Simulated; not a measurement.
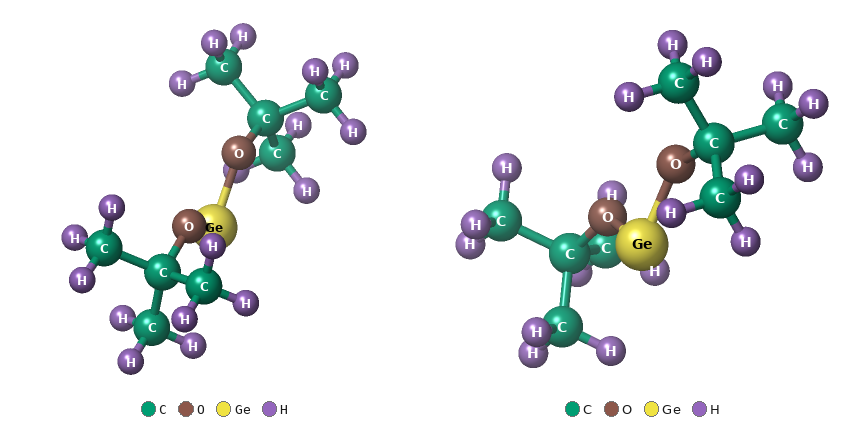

Source: calculation with the program.

The same structure drawn twice, from different directions.

What is the molecular formula?

Answer. C₈H₁₈GeO₂, 29 atoms: 8 carbon, 18 hydrogen, 1 germanium and 2 oxygen.

Write the SMILES.

Answer. CC(C)(C)[O][Ge][O]C(C)(C)C

How many bonds of each kind are drawn?

Answer. 18 C–H, 6 C–C, 2 C–O, 2 Ge–O.

Run time: the PBE0-D4/def2-TZVP relaxation behind this (29 atoms in its input) took 22 s of wall time on one NVIDIA H100 GPU, with 11 threads of AMD EPYC 7R13. The host was shared, so the time is rough. The program was a development build.
